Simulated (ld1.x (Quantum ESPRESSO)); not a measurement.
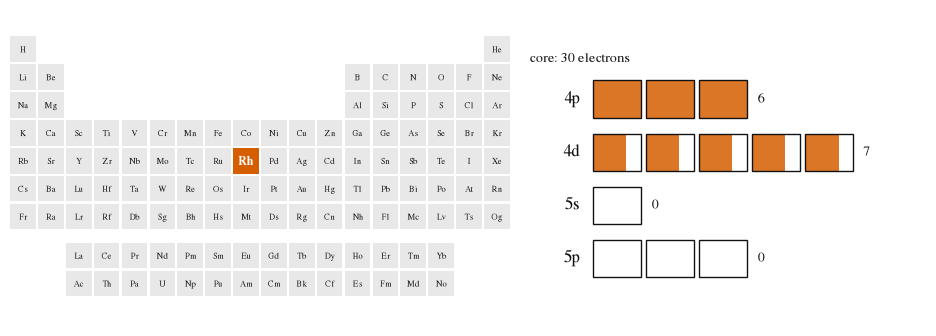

Left, the place of rhodium in the periodic table; right, the valence shells of the reference configuration: a box for each of the 2l + 1 orbitals, shaded by the share of the shell that is filled, with the electron count at the right.

Pseudopotential generation for Rh (part 1 of 2)

- system: rhodium (Rh, Z = 45), core [Ar] 3d10 4s2, reference valence 4p6 4d7 5s0 5p0 (an ion of charge +2), valence charge 15.
- method: ultrasoft potential, PBE, scalar-relativistic, made with ld1.x (Quantum ESPRESSO) 7.5

**The input**
```
 &input
   title='Rh', zed=45., rel=1, dft='PBE', iswitch=3,
   config='[Kr] 4d7 5s0 5p0',
   nld=3, rlderiv=2.25, eminld=-7.0, emaxld=5.0, deld=0.02
 /
 &inputp
   pseudotype=3, tm=.true., lloc=-2, rcloc=1.35,
   nlcc=.false.,
   which_augfun='PSQ', rmatch_augfun_nc=.true.,
   file_pseudopw='Rh.UPF', file_wfcaegen='ae.wfc', file_wfcncgen='nc.wfc', file_beta='beta', file_chi='chi', file_wfcusgen='us.wfc'
 /
6
5S  1  0   0.00   0.00  1.85  2.00  0.0
5S  1  0   0.00  -0.40  1.85  2.00  0.0
4P  2  1   6.00   0.00  1.90  2.05  0.0
5P  3  1   0.00   0.00  1.90  2.05  0.0
4D  3  2   7.00   0.00  1.30  1.45  0.0
4D  3  2   0.00  -1.15  1.30  1.45  0.0
 &test
   configts(1)='4p6 4d7 5s0 5p0'
 /
```

**Input of the test run**
```
 &input
   title='Rh', zed=45., rel=1, dft='PBE', iswitch=2,
   config='[Kr] 4d7 5s0 5p0'
 /
 &test
   file_pseudo='Rh.UPF', nconf=8,
   configts(1)='4p6 4d7 5s0 5p0',
   configts(2)='4p6 4d8 5s1 5p0',
   configts(3)='4p6 4d8 5s0 5p0',
   configts(4)='4p6 4d6 5s0 5p0',
   configts(5)='4p6 4d8 5s0.5 5p0',
   configts(6)='4p6 4d7 5s1 5p1',
   configts(7)='4p6 4d8.5 5s0.5 5p0',
   configts(8)='4p6 4d5 5s0 5p0'
 /
```

Command:
```bash
ld1.x < Rh.in > Rh.out
```

**Log**
```
     Program LD1 v.7.5
     --------------------------- All-electron run ----------------------------

     Rh
     scalar relativistic calculation

     atomic number is 45.00
     dft =PBE   lsd =0 sic =0 latt =0  beta=0.20 tr2=1.0E-14
     Exchange-correlation= PBE
                           (   1   4   3   4   0   0   0)
     mesh =1233 r(mesh) =  98.82371 a.u. xmin = -7.00 dx = 0.01250
     1 Ry =  13.60569312 eV, c = 137.03599908

     n l     nl                  e(Ry)          e(Ha)          e(eV)
     1 0     1S 1( 2.00)     -1694.8867      -847.4434    -23060.1084
     2 0     2S 1( 2.00)      -247.0486      -123.5243     -3361.2673
     2 1     2P 1( 6.00)      -221.5625      -110.7812     -3014.5112
     3 0     3S 1( 2.00)       -45.4240       -22.7120      -618.0246
     3 1     3P 1( 6.00)       -37.0453       -18.5227      -504.0270
     4 0     4S 1( 2.00)        -7.6038        -3.8019      -103.4551
     4 1     4P 1( 6.00)        -5.2363        -2.6182       -71.2441
     3 2     3D 1(10.00)       -23.6505       -11.8252      -321.7811
     4 2     4D 1( 7.00)        -1.8920        -0.9460       -25.7424
     5 0     5S 1( 0.00)        -1.4460        -0.7230       -19.6742
     5 1     5P 1( 0.00)        -1.0131        -0.5065       -13.7838

     final scf error:  6.2E-15 reached in  24 iterations

     Etot =   -9566.254826 Ry,   -4783.127413 Ha, -130155.527503 eV

     Ekin =    9907.563162 Ry,    4953.781581 Ha,  134799.263973 eV
     Encl =  -23025.350853 Ry,  -11512.675426 Ha, -313275.857749 eV
     Eh   =    3827.349530 Ry,    1913.674765 Ha,   52073.743179 eV
     Exc  =    -275.816665 Ry,    -137.908333 Ha,   -3752.676906 eV

     normalization and overlap integrals

     s(1S/1S) =  1.000000  <r> =   0.0326  <r2> =    0.0014  r(max) =   0.0211
     s(2S/2S) =  1.000000  <r> =   0.1419  <r2> =    0.0237  r(max) =   0.1201
     s(2P/2P) =  1.000000  <r> =   0.1237  <r2> =    0.0187  r(max) =   0.0959
     s(3S/3S) =  1.000000  <r> =   0.3906  <r2> =    0.1746  r(max) =   0.3520
     s(3P/3P) =  1.000000  <r> =   0.3905  <r2> =    0.1772  r(max) =   0.3433
     s(4S/4S) =  1.000000  <r> =   0.9777  <r2> =    1.0827  r(max) =   0.8766
     s(4P/4P) =  1.000000  <r> =   1.0747  <r2> =    1.3223  r(max) =   0.9449
     s(3D/3D) =  1.000000  <r> =   0.3704  <r2> =    0.1639  r(max) =   0.2918
     s(4D/4D) =  1.000000  <r> =   1.4445  <r2> =    2.4966  r(max) =   1.1256
     s(5S/5S) =  1.000000  <r> =   2.6701  <r2> =    8.0187  r(max) =   2.3533
     s(5P/5P) =  1.000000  <r> =   3.2207  <r2> =   11.6846  r(max) =   2.8387

     ------------------------ End of All-electron run ------------------------

     --------------------- Generating US pseudopotential ---------------------

      Generating local potential from pseudized AE potential:
      Matching radius rcloc =   1.3500
      Enforcing V''(0)=0 (lloc=-2)

      Local pseudo, rcloc= 1.341 Estimated cut-off energy=    17.70 Ry
      Wfc-us  5S rcutus= 2.000  Estimated cut-off energy=    29.93 Ry
      Wfc-us  5S rcutus= 2.000  Estimated cut-off energy=    11.36 Ry
      Wfc-us  4P rcutus= 2.051  Estimated cut-off energy=    20.98 Ry
      Wfc-us  5P rcutus= 2.051  Estimated cut-off energy=    16.05 Ry
      Wfc-us  4D rcutus= 1.445  Estimated cut-off energy=    54.59 Ry
      Wfc-us  4D rcutus= 1.445  Estimated cut-off energy=    56.83 Ry

     Q pseudized with Bessel functions
     Expected ecutrho=     245.9885 due to l1=  2   l2=  2

     ------------------- End of pseudopotential generation -------------------

     --------------------------- All-electron run ----------------------------

     Rh
     scalar relativistic calculation

     atomic number is 45.00
     dft =PBE   lsd =0 sic =0 latt =0  beta=0.20 tr2=1.0E-14
     Exchange-correlation= PBE
                           (   1   4   3   4   0   0   0)
     mesh =1233 r(mesh) =  98.82371 a.u. xmin = -7.00 dx = 0.01250
     1 Ry =  13.60569312 eV, c = 137.03599908

     n l     nl                  e(Ry)          e(Ha)          e(eV)
     1 0     1S 1( 2.00)     -1694.8867      -847.4434    -23060.1084
     2 0     2S 1( 2.00)      -247.0486      -123.5243     -3361.2673
     2 1     2P 1( 6.00)      -221.5625      -110.7812     -3014.5112
     3 0     3S 1( 2.00)       -45.4240       -22.7120      -618.0246
     3 1     3P 1( 6.00)       -37.0453       -18.5227      -504.0270
     4 0     4S 1( 2.00)        -7.6038        -3.8019      -103.4551
     4 1     4P 1( 6.00)        -5.2363        -2.6182       -71.2441
     3 2     3D 1(10.00)       -23.6505       -11.8252      -321.7811
     4 2     4D 1( 7.00)        -1.8920        -0.9460       -25.7424
     5 0     5S 1( 0.00)        -1.4460        -0.7230       -19.6742
     5 1     5P 1( 0.00)        -1.0131        -0.5065       -13.7838

     final scf error:  6.2E-15 reached in  24 iterations

     Etot =   -9566.254826 Ry,   -4783.127413 Ha, -130155.527503 eV

     Ekin =    9907.563162 Ry,    4953.781581 Ha,  134799.263973 eV
     Encl =  -23025.350853 Ry,  -11512.675426 Ha, -313275.857749 eV
     Eh   =    3827.349530 Ry,    1913.674765 Ha,   52073.743179 eV
     Exc  =    -275.816665 Ry,    -137.908333 Ha,   -3752.676906 eV

     normalization and overlap integrals

     s(1S/1S) =  1.000000  <r> =   0.0326  <r2> =    0.0014  r(max) =   0.0211
     s(2S/2S) =  1.000000  <r> =   0.1419  <r2> =    0.0237  r(max) =   0.1201
     s(2P/2P) =  1.000000  <r> =   0.1237  <r2> =    0.0187  r(max) =   0.0959
     s(3S/3S) =  1.000000  <r> =   0.3906  <r2> =    0.1746  r(max) =   0.3520
     s(3P/3P) =  1.000000  <r> =   0.3905  <r2> =    0.1772  r(max) =   0.3433
     s(4S/4S) =  1.000000  <r> =   0.9777  <r2> =    1.0827  r(max) =   0.8766
     s(4P/4P) =  1.000000  <r> =   1.0747  <r2> =    1.3223  r(max) =   0.9449
     s(3D/3D) =  1.000000  <r> =   0.3704  <r2> =    0.1639  r(max) =   0.2918
     s(4D/4D) =  1.000000  <r> =   1.4445  <r2> =    2.4966  r(max) =   1.1256
     s(5S/5S) =  1.000000  <r> =   2.6701  <r2> =    8.0187  r(max) =   2.3533
     s(5P/5P) =  1.000000  <r> =   3.2207  <r2> =   11.6846  r(max) =   2.8387

     ------------------------ End of All-electron run ------------------------

     Computing logarithmic derivative in   2.25265

       Warning: n=1, l=0 expected 0 nodes, found 1
       Setting wfc to zero for this iteration
       (This warning will only be printed once per wavefunction)

       Zero norm: self consistency problem; state:  3 (l=  0, j=0.0)
     Computing logarithmic derivative in   2.25265
     Computing the partial wave expansion
     R is outside the sphere for l=    0 j= 0.00
     R is outside the sphere for l=    0 j= 0.00
     R is outside the sphere for l=    1 j= 0.00
     R is outside the sphere for l=    1 j= 0.00
     R is outside the sphere for l=    2 j= 0.00
     R is outside the sphere for l=    2 j= 0.00

     ---------------------- Testing the pseudopotential ----------------------

     Rh
     scalar relativistic calculation

     atomic number is 45.00   valence charge is 15.00
     dft =PBE   lsd =0 sic =0 latt =0  beta=0.20 tr2=1.0E-14
     mesh =1233 r(mesh) =  98.82371 xmin = -7.00 dx = 0.01250

     n l     nl             e AE (Ry)        e PS (Ry)    De AE-PS (Ry)
     2 1     4P   1( 6.00)       -5.23634       -5.23634       -0.00000
     3 2     4D   1( 7.00)       -1.89203       -1.89204        0.00001
     1 0     5S   1( 0.00)       -1.44603       -1.44603        0.00000
     3 1     5P   1( 0.00)       -1.01309       -1.01309       -0.00000

     eps = 8.4E-17  iter =  4

     Etot =   -9566.254826 Ry,   -4783.127413 Ha, -130155.527503 eV
     Etotps =  -167.812228 Ry,     -83.906114 Ha,   -2283.201679 eV

     Ekin =      52.707022 Ry,      26.353511 Ha,     717.115563 eV
     Encl =    -350.465994 Ry,    -175.232997 Ha,   -4768.332768 eV
     Ehrt =     128.515473 Ry,      64.257736 Ha,    1748.542086 eV
     Ecxc =     -17.690360 Ry,      -8.845180 Ha,    -240.689607 eV
     Epseu=      19.121631 Ry,       9.560816 Ha,     260.163047 eV

     ---------------------- End of pseudopotential test ----------------------
```

**Output of the test run (extracts)**
```
     ---------------------- Testing the pseudopotential ----------------------

     Rh
     scalar relativistic calculation

     atomic number is 45.00   valence charge is 15.00
     dft =PBE   lsd =0 sic =0 latt =0  beta=0.20 tr2=1.0E-14
     mesh =1233 r(mesh) =  98.82371 xmin = -7.00 dx = 0.01250

     n l     nl             e AE (Ry)        e PS (Ry)    De AE-PS (Ry)
     2 1     4P   1( 6.00)       -5.23634       -5.23634       -0.00000
     3 2     4D   1( 7.00)       -1.89203       -1.89204        0.00001
     1 0     5S   1( 0.00)       -1.44603       -1.44603        0.00000
     3 1     5P   1( 0.00)       -1.01309       -1.01309       -0.00000

     eps = 8.1E-17  iter =  4

     Etot =   -9566.254826 Ry,   -4783.127413 Ha, -130155.527503 eV
     Etotps =  -167.812228 Ry,     -83.906114 Ha,   -2283.201679 eV

     Ekin =      52.707022 Ry,      26.353511 Ha,     717.115563 eV
     Encl =    -350.465994 Ry,    -175.232997 Ha,   -4768.332768 eV
     Ehrt =     128.515473 Ry,      64.257736 Ha,    1748.542086 eV
     Ecxc =     -17.690360 Ry,      -8.845180 Ha,    -240.689607 eV
     Epseu=      19.121631 Ry,       9.560816 Ha,     260.163047 eV

     ---------------------- End of pseudopotential test ----------------------

     ---------------------- Testing the pseudopotential ----------------------

     Rh
     scalar relativistic calculation

     atomic number is 45.00   valence charge is 15.00
     dft =PBE   lsd =0 sic =0 latt =0  beta=0.20 tr2=1.0E-14
     mesh =1233 r(mesh) =  98.82371 xmin = -7.00 dx = 0.01250

     n l     nl             e AE (Ry)        e PS (Ry)    De AE-PS (Ry)
     2 1     4P   1( 6.00)       -3.70584       -3.65893       -0.04691  !
     3 2     4D   1( 8.00)       -0.43659       -0.43502       -0.00157
     1 0     5S   1( 1.00)       -0.31604       -0.33556        0.01952  !
     3 1     5P   1( 0.00)       -0.06254       -0.05927       -0.00326

     eps = 5.9E-15  iter = 15

     Etot =   -9568.237171 Ry,   -4784.118586 Ha, -130182.498677 eV
     Etotps =  -169.827344 Ry,     -84.913672 Ha,   -2310.618720 eV
     dEtot_ae =      -1.982345 Ry
     dEtot_ps =      -2.015115 Ry,   Delta E=       0.032771 Ry

     Ekin =      57.222271 Ry,      28.611136 Ha,     778.548661 eV
     Encl =    -374.177647 Ry,    -187.088823 Ha,   -5090.946237 eV
     Ehrt =     149.794799 Ry,      74.897400 Ha,    2038.062069 eV
     Ecxc =     -18.883197 Ry,      -9.441599 Ha,    -256.918986 eV
     Epseu=      16.216430 Ry,       8.108215 Ha,     220.635774 eV

     ---------------------- End of pseudopotential test ----------------------

     ---------------------- Testing the pseudopotential ----------------------

     Rh
     scalar relativistic calculation

     atomic number is 45.00   valence charge is 15.00
     dft =PBE   lsd =0 sic =0 latt =0  beta=0.20 tr2=1.0E-14
     mesh =1233 r(mesh) =  98.82371 xmin = -7.00 dx = 0.01250

     n l     nl             e AE (Ry)        e PS (Ry)    De AE-PS (Ry)
     2 1     4P   1( 6.00)       -4.27358       -4.26489       -0.00870  !
     3 2     4D   1( 8.00)       -0.99835       -0.99900        0.00065
     1 0     5S   1( 0.00)       -0.79233       -0.79233        0.00000
     3 1     5P   1( 0.00)       -0.45522       -0.45515       -0.00006

     eps = 1.2E-15  iter = 10

     Etot =   -9567.688836 Ry,   -4783.844418 Ha, -130175.038199 eV
     Etotps =  -169.246657 Ry,     -84.623328 Ha,   -2302.718074 eV
     dEtot_ae =      -1.434010 Ry
     dEtot_ps =      -1.434429 Ry,   Delta E=       0.000419 Ry

     Ekin =      54.885982 Ry,      27.442991 Ha,     746.761829 eV
     Encl =    -365.476337 Ry,    -182.738169 Ha,   -4972.558891 eV
     Ehrt =     141.290458 Ry,      70.645229 Ha,    1922.354611 eV
     Ecxc =     -18.528498 Ry,      -9.264249 Ha,    -252.093062 eV
     Epseu=      18.581739 Ry,       9.290870 Ha,     252.817439 eV

     ---------------------- End of pseudopotential test ----------------------

     ---------------------- Testing the pseudopotential ----------------------

     Rh
     scalar relativistic calculation

     atomic number is 45.00   valence charge is 15.00
     dft =PBE   lsd =0 sic =0 latt =0  beta=0.20 tr2=1.0E-14
     mesh =1233 r(mesh) =  98.82371 xmin = -7.00 dx = 0.01250

     n l     nl             e AE (Ry)        e PS (Ry)    De AE-PS (Ry)
     2 1     4P   1( 6.00)       -6.32630       -6.34417        0.01787  !
     3 2     4D   1( 6.00)       -2.90402       -2.90329       -0.00073
     1 0     5S   1( 0.00)       -2.18179       -2.18179        0.00000
     3 1     5P   1( 0.00)       -1.66334       -1.66581        0.00247

     eps = 3.7E-15  iter =  7

     Etot =   -9563.865762 Ry,   -4781.932881 Ha, -130123.022630 eV
     Etotps =  -165.423341 Ry,     -82.711670 Ha,   -2250.699209 eV
     dEtot_ae =       2.389064 Ry
     dEtot_ps =       2.388888 Ry,   Delta E=       0.000177 Ry

     Ekin =      49.503836 Ry,      24.751918 Ha,     673.534006 eV
     Encl =    -333.166693 Ry,    -166.583346 Ha,   -4532.963779 eV
     Ehrt =     114.997195 Ry,      57.498597 Ha,    1564.616541 eV
     Ecxc =     -16.699100 Ry,      -8.349550 Ha,    -227.202834 eV
     Epseu=      19.941421 Ry,       9.970711 Ha,     271.316858 eV

     ---------------------- End of pseudopotential test ----------------------
```

(Continued in part 2.) Outcome of the run: generated, but the overlap operator is not positive, so unusable; ld1.x warns of wrong node counts.

Run time: the calculation behind this needed 3.4 s on one thread (processor not recorded).
